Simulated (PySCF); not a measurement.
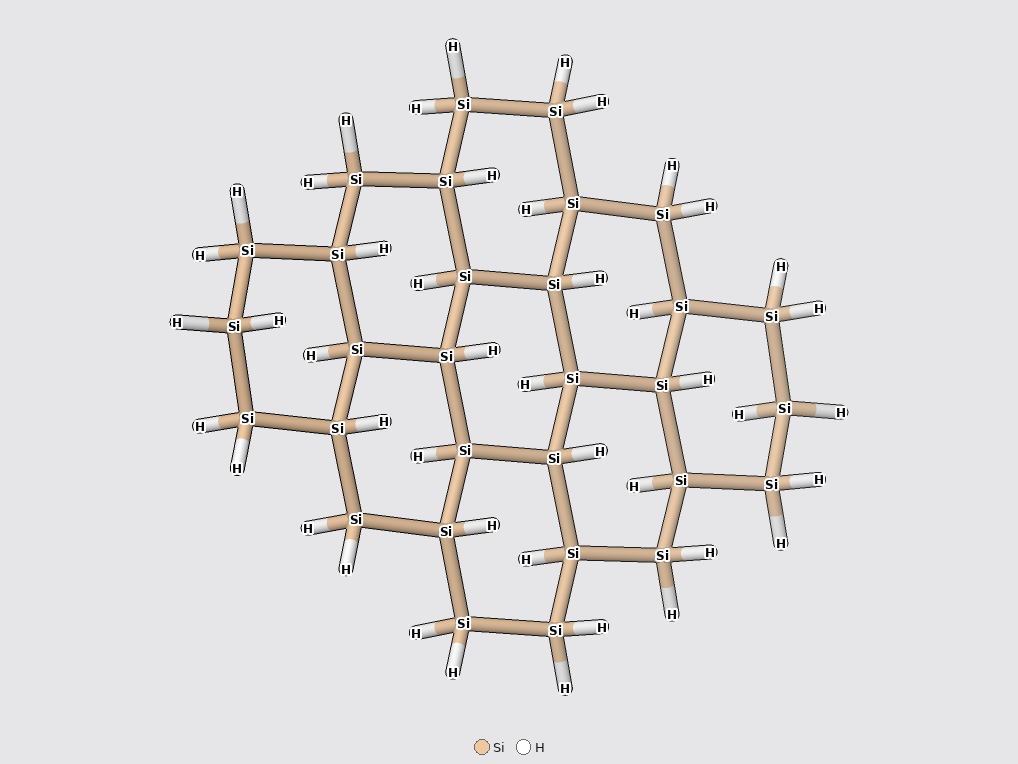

The computed structure is the end point of a GFN2-xTB optimisation. No frequency run is at hand to confirm it as a minimum. Level of theory: PBE0/6-31G*, gas phase (PySCF 2.14.0). Excitations: vertical, Tamm–Dancoff approximation.

Give the mean static polarisability at this level.

976.2 bohr³.

What is the HOMO energy (Kohn–Sham orbital)?

−6.91 eV.

Estimate the lowest vertical singlet excitation.

4.40 eV.

What is the dipole moment?

0.01 D.

The geometry is semi-empirical. Around Si such bond lengths and angles can be off by a tenth of an ångström or more and by several degrees, and values that hang on the shape move with them.

Timing: the PySCF run behind this (74 atoms in its input) needed 2.1 min of wall time on 8 threads of Arm Neoverse V1, with a peak memory of 6.4 GiB. The host was shared, so the time is rough.
